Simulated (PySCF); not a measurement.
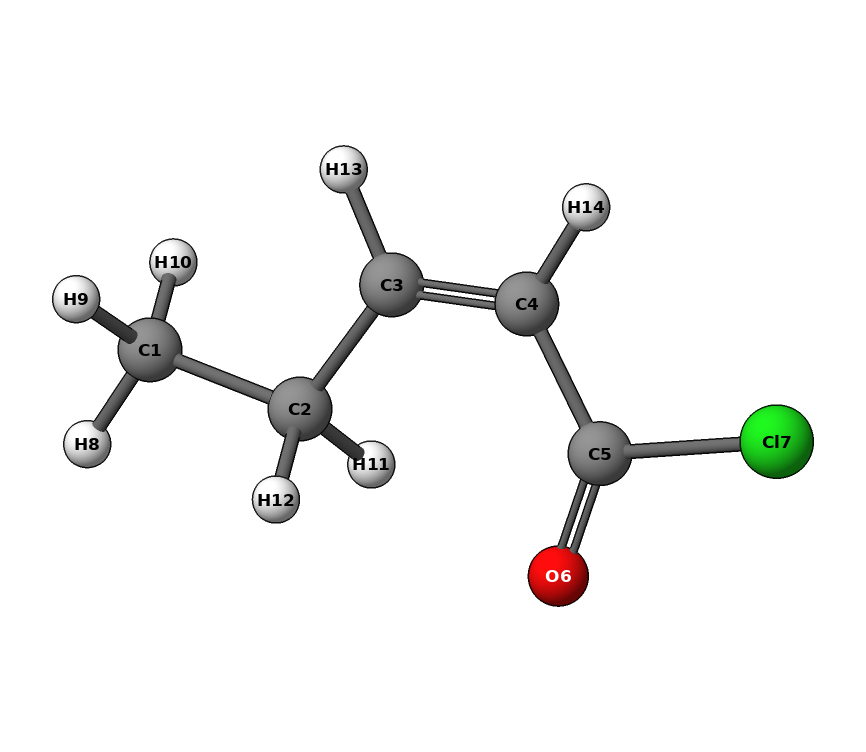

The questions are on isotropic NMR shieldings of the C atoms. The computed structure is the end point of a GFN2-xTB optimisation. No frequency run is at hand to confirm it as a minimum. Properties computed with GIAO PBE0/pcSseg-1 NMR shielding, non-relativistic, gas phase (PySCF 2.14.0).

Give the isotropic NMR shieldings of the C atoms atom by atom.

| atom | σ (ppm) |
| --- | --- |
| C1 | 171.5 |
| C2 | 156.4 |
| C3 | 13.3 |
| C4 | 55.1 |
| C5 | 13.3 |

The PBE0/pcSseg-1 NMR shielding run behind this (14 atoms in its input) took 58 s on one thread (processor not recorded).
